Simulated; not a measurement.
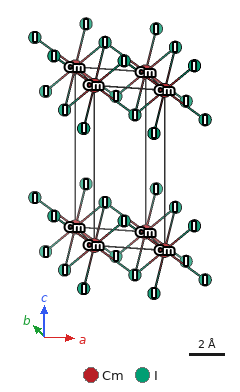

This is the input geometry for a relaxation of crystalline CmI2 (built on the CdI2 type) (coarse preliminary run). Style: ball-and-stick. Shown: the cell of the calculation, slightly off an axis.

Case: volume 48.262 Å^3/atom.

The calculation used DFT PBEsol, scalar-relativistic, plane waves, PAW.

The input:
```yaml
crystal:
  lattice:
    - [4.1838584312, 0.0, 0.0]
    - [-2.0919292156, 3.6233276872, 0.0]
    - [0.0, 0.0, 9.5509097291]
  atoms:
    - { symbol: Cm, position: [0.0, 0.0, 0.0], spin: 7.04 }
    - { symbol: I, position: [0.3333333333, 0.6666666667, 0.2021438496] }
    - { symbol: I, position: [0.6666666667, 0.3333333333, 0.7978561504] }
basis:
  ecutwfc: 420
  ecutrho_ratio: 4
kpoints:
  mp_grid: { grid: [6, 6, 4] }
hamiltonian:
  xc: pbesol
scf:
  occupations: { method: gaussian, width: 0.05 }
output:
  forces: true
  stress: true
  eigenvalues: true
  populations: true
magnetization:
  spin_polarized: true
relax:
  f_tol: 0.01
  max_steps: 40
  cell: { stress_tol: 0.1, fix: [volume] }
```

> Predict the outcome.

The largest moves relative to the cell, 0.005 Å, are those of I2 and I3. I3 goes along +c. Cm stays in place. The drawn cell changes at constant volume: a = b 4.184 → 4.165 Å (−0.5 %), c 9.551 → 9.638 Å (+0.9 %). The space group stays P-3m1 (No. 164). The energy falls by 0.7 meV per cell of the calculation in 3 accepted moves (4 points after the start). The largest force component goes from 0.014 to 0.00059 eV/Å. Pressure: −0.09 GPa at the start and −0.04 GPa at the end. At 1 point the geometry stayed and the basis and grid were re-selected for the new cell (energy shift of less than 0.05 meV per cell of the calculation at most each time). The run may lie on a higher electronic state than the lowest, so the end point isn't shown to be the ground-state structure.

Final geometry:

```
CELL_PARAMETERS angstrom
4.16501 0.00000 0.00000
-2.08250 3.60700 0.00000
0.00000 0.00000 9.63757
ATOMIC_POSITIONS crystal
Cm 0.00000 0.00000 0.00000
I 0.33333 0.66667 0.20158
I 0.66667 0.33333 0.79842
```

The end point in the same view:

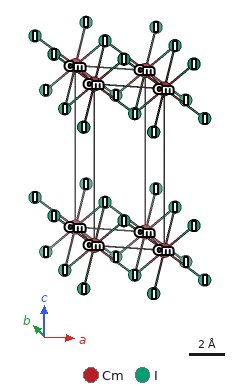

The PBEsol fixed-volume relaxation behind this (3 atoms in its input) took 34 s of wall time on 4 threads (processor not recorded). The program was a development build.
